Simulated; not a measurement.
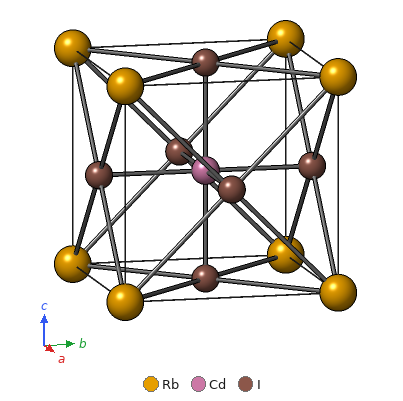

We look at a ball-and-stick model of the crystal slightly off an axis. Atoms at the boundary of the conventional unit cell (the box) are drawn once for each face, edge or corner they touch.

RbCdI$_{3}$, cubic perovskite, space group Pm-3m (No. 221), a = 5.951 Å, b = 5.951 Å, c = 5.951 Å, α = 90.00°, β = 90.00°, γ = 90.00°. It goes back to a structure type filled with these elements by a generator (whether the compound takes this form wasn't checked). Earlier steps of the study may have refined or changed the cell and positions. The program was used for an electronic-structure calculation on it.

This one geometry was computed with an electronic-structure code (DFT, plane waves, PAW) at three levels of theory: HSE06, PBE and r2SCAN. It was relaxed beforehand with r2SCAN.

**How does the band gap change with the level of theory?**

PBE: a metal; r2SCAN: a gap of 0.18 eV, indirect; HSE06: a gap of 0.59 eV, indirect.

**Collect the results in a table.**

| level | cutoff (eV) | k-mesh of the run's cell | gap (eV) | pressure (GPa) |
| --- | --- | --- | --- | --- |
| HSE06 | 420 | 4×4×4 | 0.59 | 0.1 |
| PBE | 420 | 4×4×4 | metal | 0.6 |
| r2SCAN | 500 | 4×4×4 | 0.18 | 0.0 |

Gaps are taken on the k-mesh, the band path or extra points of each run.

Wall-clock times with 5 atoms in the input: PBE single point, 13 s; r2SCAN single point, 24 s; HSE06 single point, 11 min. They ran on 2 threads (processor not recorded). This isn't a like-for-like benchmark. The program was a development build.
